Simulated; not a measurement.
# CO on a two-dimensional sheet of Si of the honeycomb type: a line through a two-coordinate scan, part 2 of 2

How does the energy of CO on a two-dimensional sheet of Si of the honeycomb type (8 atoms of substrate and one adsorbate in a 2 × 2 cell) vary with tilt of the C9-O10 axis from the surface normal, at height of C9 above the plane of Si1 = 1.44 Å?

DFT PBE+D3(BJ), scalar-relativistic, plane waves, PAW.

## 5. The run at (30°, 1.44 Å)

File input.yaml:

```yaml
crystal:
  lattice:
    - [7.6950509516, 0.0, 0.0]
    - [-3.8475254758, 6.6641096075, 0.0]
    - [0.0, 0.0, 18.4707979121]
  atoms:
    - { symbol: Si, position: [0.1666666667, 0.3333333333, 0.2420468208] }
    - { symbol: Si, position: [0.1666666667, 0.8333333333, 0.2420468208] }
    - { symbol: Si, position: [0.6666666667, 0.3333333333, 0.2420468208] }
    - { symbol: Si, position: [0.6666666667, 0.8333333333, 0.2420468208] }
    - { symbol: Si, position: [0.3333333333, 0.1666666667, 0.2165580512] }
    - { symbol: Si, position: [0.3333333333, 0.6666666667, 0.2165580512] }
    - { symbol: Si, position: [0.8333333333, 0.1666666667, 0.2165580512] }
    - { symbol: Si, position: [0.8333333333, 0.6666666667, 0.2165580512] }
    - { symbol: C, position: [0.75, 0.75, 0.3200077192] }
    - { symbol: O, position: [0.7935166912, 0.7064833088, 0.3743957036] }
basis:
  ecutwfc: 420
kpoints:
  mp_grid: { grid: [6, 6, 1] }
hamiltonian:
  xc: pbe
  pseudopotentials: { kind: paw, paw: { folder: soft_1 } }
  dispersion: d3bj
scf:
  occupations: { method: gaussian, width: 0.1 }
output:
  forces: true
  eigenvalues: true
efield:
  axis: 3
  dipole_correction: true
  ramp_width: 0.04
```

Launch:

```console
$ dft run input.yaml --threads 1 --pin off --max-ram 3072MiB --backend cpu --events-out ev --progress --plain --runs-dir out
```

Output, shortened:

```text
Warning: RAYON_NUM_THREADS=1 ignored (pool sized by the plan → 1); use --threads N
[...]
Pseudopotentials: kind: paw
Pseudopotential: Si, paw, valence charge 4, recommended cutoff 420 eV (normal), <dir>
Pseudopotential: C, paw, valence charge 4, recommended cutoff 420 eV (normal), <dir>
Pseudopotential: O, paw, valence charge 6, recommended cutoff 420 eV (normal), <dir>
Functional definition: PBE
[...]
Crystal: 10 atoms, lattice volume = 947.195 Å³
Basis set: ecut = 420 eV, 18439 PW (Γ), exchange–correlation on 108×108×250 points (8 copies of the dense FFT grid, shifted against one another)
Bands: 31, of which v1, the nominal top of the filled ones, is band 21 counted from 1 (20 counted from 0)
Symmetry: 2 space group operations
Space group: Cm (ITA 8), of the structure as read, at distance tolerance 9.8e-5 Å
k-points: 13 of 36 (time reversal used)
[...]
SCF converged after 9 iterations
Free energy (F): -5898.774111 eV
[...]
E sigma→0 (E₀):  -5898.769363 eV
Entropy (-TS):   -0.009495 eV (-0.949 meV/atom)
Fermi energy:    -2.661033 eV
Dipole field:    D = -0.007191 V/Å  (p = -0.037643 e·Å, saw-weighted, corrected)
Work function:   Φ+ = 4.8592 eV   Φ− = 4.7263 eV
Levels:          The Fermi level and band energies are counted from a zero that moves with the ramp; work functions are not
[...]
--- Forces (eV/Å), atoms counted from 1 ---
  atom   1  Si     0.05442663    -0.03142323     0.05977644
  atom   2  Si     0.28376624     0.18995723    -0.04030821
  atom   3  Si    -0.02262466    -0.34072738    -0.04030821
  atom   4  Si    -0.49862310     0.28788018     0.06465956
  atom   5  Si     0.01427992    -0.00824451    -0.02778180
  atom   6  Si    -0.59863357    -0.39382436    -0.26672329
  atom   7  Si     0.04174512     0.71534406    -0.26672329
  atom   8  Si     0.88355870    -0.51012285    -1.12566688
[...]
--- Band table (eV; the first three rows and the last of 13) ---
[...]
```

It took 41 s on 1 thread of AMD EPYC 7R43 (Zen 3), shared host; peak memory 0.91 GiB.

Read from this run: work function 4.86 eV (top face), 4.73 eV (bottom face); gap on the mesh 0.12 eV, too small against the smearing to count; dipole along +c -0.038 e·Å per cell.

## 6. Grid point (45°, 1.44 Å)

input.yaml: that of step 5 with these lines changed.

```diff
@@ -15,3 +15,3 @@
     - { symbol: C, position: [0.75, 0.75, 0.3200077192] }
-    - { symbol: O, position: [0.7935166912, 0.7064833088, 0.3743957036] }
+    - { symbol: O, position: [0.8115418949, 0.6884581051, 0.3644153225] }
 basis:
```

Launch:

```console
$ dft run input.yaml --threads 1 --pin off --max-ram 3072MiB --backend cpu --events-out ev --progress --plain --runs-dir out
```

Output, shortened:

```text
[...]
SCF converged after 10 iterations
Free energy (F): -5898.417221 eV
[...]
E sigma→0 (E₀):  -5898.413325 eV
Entropy (-TS):   -0.007793 eV (-0.779 meV/atom)
Fermi energy:    -2.548236 eV
Dipole field:    D = 0.004462 V/Å  (p = 0.023358 e·Å, saw-weighted, corrected)
Work function:   Φ+ = 4.6388 eV   Φ− = 4.7212 eV
Levels:          The Fermi level and band energies are counted from a zero that moves with the ramp; work functions are not
[...]
--- Forces (eV/Å), atoms counted from 1 ---
  atom   1  Si     0.11208601    -0.06471289     0.09289695
  atom   2  Si     0.28338062     0.26877599    -0.08083569
  atom   3  Si    -0.09107653    -0.37980281    -0.08083569
  atom   4  Si    -0.52708460     0.30431244     0.19044070
  atom   5  Si    -0.00806348     0.00465545    -0.03040012
  atom   6  Si    -0.55043818    -0.41396388    -0.29943939
  atom   7  Si     0.08328415     0.68367538    -0.29943939
  atom   8  Si     0.99653904    -0.57535208    -1.81773923
[...]
--- Band table (eV; the first three rows and the last of 13) ---
[...]
```

It took 40 s on 1 thread of AMD EPYC 7R43 (Zen 3), shared host; peak memory 0.93 GiB.

Read from this run: work function 4.64 eV (top face), 4.72 eV (bottom face); gap on the mesh 0.11 eV, too small against the smearing to count; dipole along +c 0.023 e·Å per cell.

## 7. The run at (60°, 1.44 Å)

input.yaml: that of step 6 with these lines changed.

```diff
@@ -15,3 +15,3 @@
     - { symbol: C, position: [0.75, 0.75, 0.3200077192] }
-    - { symbol: O, position: [0.8115418949, 0.6884581051, 0.3644153225] }
+    - { symbol: O, position: [0.8253731202, 0.6746268798, 0.3514086366] }
 basis:
```

Launch:

```console
$ dft run input.yaml --threads 1 --pin off --max-ram 3072MiB --backend cpu --events-out ev --progress --plain --runs-dir out
```

Output, shortened:

```text
Warning: RAYON_NUM_THREADS=1 ignored (pool sized by the plan → 1); use --threads N
[...]
[... 5 set-up lines as earlier in the session ...]
[...]
Crystal: 10 atoms, lattice volume = 947.195 Å³
Basis set: ecut = 420 eV, 18439 PW (Γ), exchange–correlation on 108×108×250 points (8 copies of the dense FFT grid, shifted against one another)
Bands: 31, of which v1, the nominal top of the filled ones, is band 21 counted from 1 (20 counted from 0)
[... 2 set-up lines as earlier in the session ...]
k-points: 13 of 36 (time reversal used)
[...]
SCF converged after 11 iterations
Free energy (F): -5897.818116 eV
[...]
E sigma→0 (E₀):  -5897.812121 eV
Entropy (-TS):   -0.011989 eV (-1.199 meV/atom)
Fermi energy:    -2.395893 eV
Dipole field:    D = 0.014946 V/Å  (p = 0.078236 e·Å, saw-weighted, corrected)
Work function:   Φ+ = 4.3817 eV   Φ− = 4.6578 eV
Levels:          The Fermi level and band energies are counted from a zero that moves with the ramp; work functions are not
[...]
--- Forces (eV/Å), atoms counted from 1 ---
  atom   1  Si     0.17651835    -0.10191291     0.16093613
  atom   2  Si     0.37895521     0.42830346    -0.11668404
  atom   3  Si    -0.18144407    -0.54233657    -0.11668404
  atom   4  Si    -0.81769705     0.47209761     0.00171808
  atom   5  Si    -0.01798289     0.01038242    -0.06387987
  atom   6  Si    -0.44914360    -0.38548201    -0.35947054
  atom   7  Si     0.10926542     0.58171077    -0.35947054
  atom   8  Si     1.10334297    -0.63701536    -2.36798744
[...]
--- Band table (eV; the first three rows and the last of 13) ---
[...]
```

It took 44 s on 1 thread of AMD EPYC 7R43 (Zen 3), shared host; peak memory 0.9 GiB.

This gives work function 4.38 eV (top face), 4.66 eV (bottom face); gap on the mesh 0.08 eV, too small against the smearing to count; dipole along +c 0.078 e·Å per cell.

## 8. Point (75°, 1.44 Å)

input.yaml: that of step 7 with these lines changed.

```diff
@@ -15,3 +15,3 @@
     - { symbol: C, position: [0.75, 0.75, 0.3200077192] }
-    - { symbol: O, position: [0.8253731202, 0.6746268798, 0.3514086366] }
+    - { symbol: O, position: [0.8340677918, 0.6659322082, 0.3362620302] }
 basis:
```

Launch:

```console
$ dft run input.yaml --threads 1 --pin off --max-ram 3072MiB --backend cpu --events-out ev --progress --plain --runs-dir out
```

Output, shortened:

```text
[...]
SCF converged after 15 iterations
Free energy (F): -5897.104369 eV
[...]
E sigma→0 (E₀):  -5897.088938 eV
Entropy (-TS):   -0.030861 eV (-3.086 meV/atom)
Fermi energy:    -2.298584 eV
Dipole field:    D = 0.015058 V/Å  (p = 0.078824 e·Å, saw-weighted, corrected)
Work function:   Φ+ = 4.2643 eV   Φ− = 4.5424 eV
Levels:          The Fermi level and band energies are counted from a zero that moves with the ramp; work functions are not
[...]
--- Forces (eV/Å), atoms counted from 1 ---
  atom   1  Si     0.19023597    -0.10983279     0.22742197
  atom   2  Si     0.63634906     0.62390012    -0.15666041
  atom   3  Si    -0.22213883    -0.86304451    -0.15666041
  atom   4  Si    -1.35141422     0.78023936    -0.45530869
  atom   5  Si    -0.00159582     0.00092135    -0.14099665
  atom   6  Si    -0.33788605    -0.28089991    -0.44866620
  atom   7  Si     0.07432343     0.43306785    -0.44866620
  atom   8  Si     1.11022945    -0.64099127    -2.05584648
[...]
--- Band table (eV; the first three rows and the last of 13) ---
[...]
```

Run time: 53 s. Hardware: 1 thread of AMD EPYC 7R43 (Zen 3), shared host; peak memory 0.92 GiB.

From the log: work function 4.26 eV (top face), 4.54 eV (bottom face); gap on the mesh 15 meV, too small against the smearing to count; dipole along +c 0.079 e·Å per cell.

## 9. The run at (90°, 1.44 Å)

input.yaml: that of step 8 with these lines changed.

```diff
@@ -15,3 +15,3 @@
     - { symbol: C, position: [0.75, 0.75, 0.3200077192] }
-    - { symbol: O, position: [0.8340677918, 0.6659322082, 0.3362620302] }
+    - { symbol: O, position: [0.8370333824, 0.6629666176, 0.3200077192] }
 basis:
```

Launch:

```console
$ dft run input.yaml --threads 1 --pin off --max-ram 3072MiB --backend cpu --events-out ev --progress --plain --runs-dir out
```

Output, shortened:

```text
[...]
SCF converged after 14 iterations
Free energy (F): -5896.441138 eV
[...]
E sigma→0 (E₀):  -5896.426565 eV
Entropy (-TS):   -0.029146 eV (-2.915 meV/atom)
Fermi energy:    -2.341317 eV
Dipole field:    D = 0.000916 V/Å  (p = 0.004796 e·Å, saw-weighted, corrected)
Work function:   Φ+ = 4.4284 eV   Φ− = 4.4453 eV
Levels:          The Fermi level and band energies are counted from a zero that moves with the ramp; work functions are not
[...]
--- Forces (eV/Å), atoms counted from 1 ---
  atom   1  Si     0.15882159    -0.09169569     0.26787489
  atom   2  Si     1.06417871     0.76633592    -0.35801632
  atom   3  Si    -0.13157702    -1.30477375    -0.35801632
  atom   4  Si    -1.84800673     1.06694718    -1.16112038
  atom   5  Si     0.02198772    -0.01269461    -0.19351906
  atom   6  Si    -0.30810122    -0.14066637    -0.46265138
  atom   7  Si    -0.03222996     0.33715666    -0.46265138
  atom   8  Si     0.93695037    -0.54094855    -1.72205304
[...]
--- Band table (eV; the first three rows and the last of 13) ---
[...]
```

Wall time 49 s (1 thread of AMD EPYC 7R43 (Zen 3), shared host); peak memory 0.92 GiB.

This gives work function 4.43 eV (top face), 4.45 eV (bottom face).

## 10. Results

The summary covers parts 1 to 2.

| tilt of the C9-O10 axis from the surface normal (°) | step | energy (eV) | slope (eV per °) | band gap on the k-mesh (eV) | dipole moment (e·Å) |
| --- | --- | --- | --- | --- | --- |
| 0 | 3 | 0.14 | −0.017 | 0.000 | −0.12 |
| 15 | – | 0.00 | −0.001 | 0.079 | −0.09 |
| 30 | 5 | 0.10 | 0.015 | 0.120 | −0.04 |
| 45 | 6 | 0.46 | 0.032 | 0.109 | 0.02 |
| 60 | 7 | 1.06 | 0.046 | 0.081 | 0.08 |
| 75 | 8 | 1.77 | 0.045 | 0.015 | 0.08 |
| 90 | 9 | 2.44 | 0.049 | 0.000 | 0.00 |

Energies count from the lowest point of the line. Rows without a step come from runs not printed here or follow by symmetry. Slopes come from the forces (and the stress, where the cell changes), not from differences of energies.

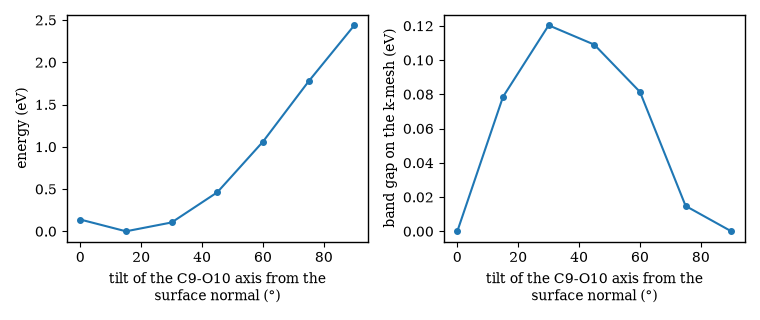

Energy and band gap on the k-mesh along the line.

| run | outcome |
| --- | --- |
| step 4, run with dr2_threshold 1.0e-09, ecutwfc left out (against step 3) | 0.0 meV/atom |

**Reading.** Of the points computed the energy is lowest at 15°. A fit to energies and slopes at the lowest point and its two neighbours puts the minimum at 16.1°, with a curvature of about 0.0011 eV per °². The highest point computed, at 90°, lies 2.44 eV above the lowest. The gap on the mesh reads zero on part of the line; semilocal functionals close small gaps early. This is one cut through a surface in two coordinates; the map's lowest point lies off it. The gap on the mesh closes on part of the grid. The final runs have no spin polarisation, so a magnetic state may lie lower.
